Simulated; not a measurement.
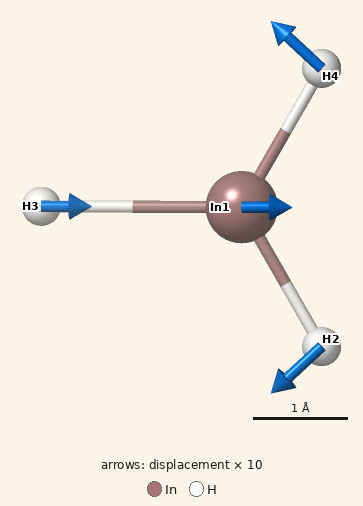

A constrained relaxation of InH3. The starting structure is drawn; blue arrows show the displacements, 10 times their true length. The two geometries are superimposed by the best rigid fit.

A ball-and-stick model, seen face on.

These are results of RKS PBE0-D4/def2-TZVP, not measurements.

Input file:
```yaml
crystal:
  periodic: [false, false, false]
  atoms:
    - {symbol: In, position_ang: [0.013866, -0.015080, -0.005056]}
    - {symbol: H, position_ang: [0.415458, 1.515989, 0.678176]}
    - {symbol: H, position_ang: [-1.376793, -0.130622, -1.655099]}
    - {symbol: H, position_ang: [0.721766, -1.453951, 0.628025]}
basis:
  gaussian: {orbitals: def2-TZVP}
hamiltonian: {xc: pbe0, dispersion: d4}
relax: {f_tol: 0.005, max_steps: 200, constraints: [{distance: [0, 2]}]}
```

Run as
```bash
dft run in.yaml --threads 2 --pin off --events-out ev --progress --plain --max-ram 4352MiB
```

> Atoms of which element are displaced furthest, and by how much?

Hydrogen: up to 0.075 Å, against 0.055 Å for indium.

> What happened in the run?

Over 3 geometry steps the energy falls by 0.42 kcal/mol. The largest force component left free by the constraints goes from 0.11 to 0.00059 eV/Å. The largest moves after the best rigid fit, 0.075 Å, are those of H2 and H4. Largest moves by element: H 0.075 Å, In 0.055 Å. Near-neighbour distances that change, for instance: In1–H2 1.724 → 1.717 Å. Among the angles between lasting bonds that change: H2–In1–H4 120.0° → 128.1°, H2–In1–H3 120.0° → 116.0°.

Cost: the run behind this (4 atoms in its input) took 3.9 s of wall time on 2 threads of Arm Neoverse V2. The host was shared with other jobs. The program was a development build.
